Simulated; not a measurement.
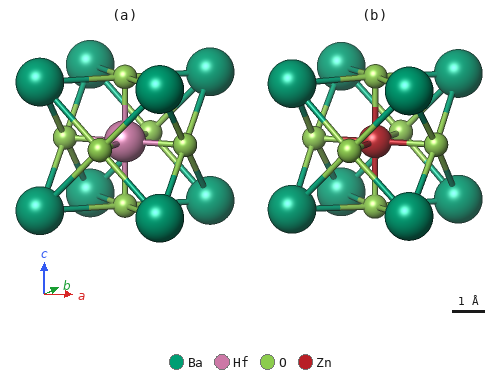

Left: perfect BaHfO3. Right: the same region with one point defect, after relaxing the atoms in a supercell of 40 sites. The picture is a ball-and-stick view of the atoms within 3.8 Å of one point, seen slightly off an axis.

Method: DFT, PBEsol, PAW, plane waves. Set-up: plane-wave cutoff 420 eV; k-point mesh 1 × 1 × 1; mesh shifted by (0.25, 0.25, 0.25); collinear spin. Fermi-Dirac smearing of 0.01 eV. A uniform background neutralises the charged cell. The axes drawn are those of the host's conventional cell.

Q: Which defect is it?

A: A hafnium atom is replaced by zinc.

The charge state of the cell is −1.

Q: What does the relaxation do around it?

A: In the host the Hf atom has 6 O at 2.08 Å; the Zn atom ends with 6 O at 2.10 Å. Of the host's atoms, a barium atom moves furthest from its site, by 0.09 Å. The cell's net moment is 1.00 μB.

Limits of the set-up: the periodic images lie only 8.3 Å apart, so the values are limited by the cell's size; the cell is charged, on a uniform background, and energies carry no finite-size correction.

Time and hardware: the PBEsol relaxation behind this (40 atoms in its input) took 7.9 s of wall time on one NVIDIA GB200 GPU, with 8 threads of Arm Neoverse V2. The machine was shared, so the time is rough. The program was a development build.
